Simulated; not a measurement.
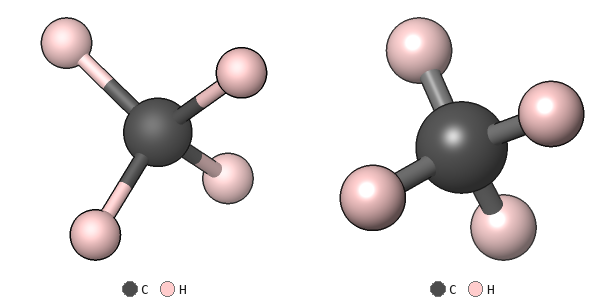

Both panels show the same species.

The computed structure is the end point of a PBE0-D4/def2-TZVP optimisation.

What does the picture show?

Formula CH4. This geometry has Td symmetry. Coordination: 1 C tetrahedral.

More results for the same structure follow; atom numbers are the same in all pictures, views and colours differ.

### Vibrations

Harmonic vibrations computed with RKS PBE0-D4/def2-TZVP at a stationary point of the same level.

> How many vibrational modes are there, and where do they lie?

9 modes: 1326, 1326, 1326, 1551, 1551, 3047, 3168, 3168, 3168 cm⁻¹.

### Electronic properties

Method: RKS PBE0-D4/def2-TZVPP.

> Estimate the HOMO energy (Kohn–Sham orbital).

−10.98 eV.

> What is the LUMO energy (Kohn–Sham orbital)?

1.70 eV.

### Charges

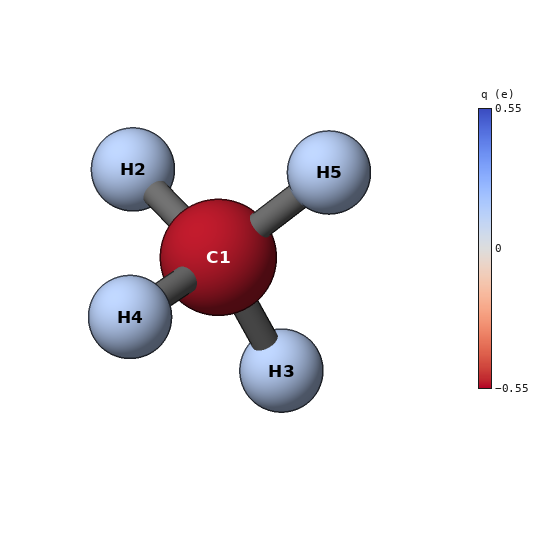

Atoms are coloured by their Mulliken charges. Properties computed with RKS PBE0-D4/def2-TZVP.

List the Mulliken charges.

```
atom  value (e)
  C1      −0.53
  H2       0.13
  H3       0.13
  H4       0.13
  H5       0.13
```

Mulliken values depend strongly on the basis set and can even reverse the polarity of a bond.

Wall-clock times with 5 atoms in the input: PBE0-D4/def2-TZVPP, 0.25 s; PBE0-D4/def2-TZVP relaxation, 0.9 s; PBE0-D4/def2-TZVP vibrational analysis, 1.3 s. They ran on 4 threads of Arm Neoverse V2. Launch command: `dft run in.yaml --threads 4 --pin off --events-out ev --progress --plain --max-ram 9574MiB`. This isn't a like-for-like benchmark. The hosts were shared, and the program was a development build.
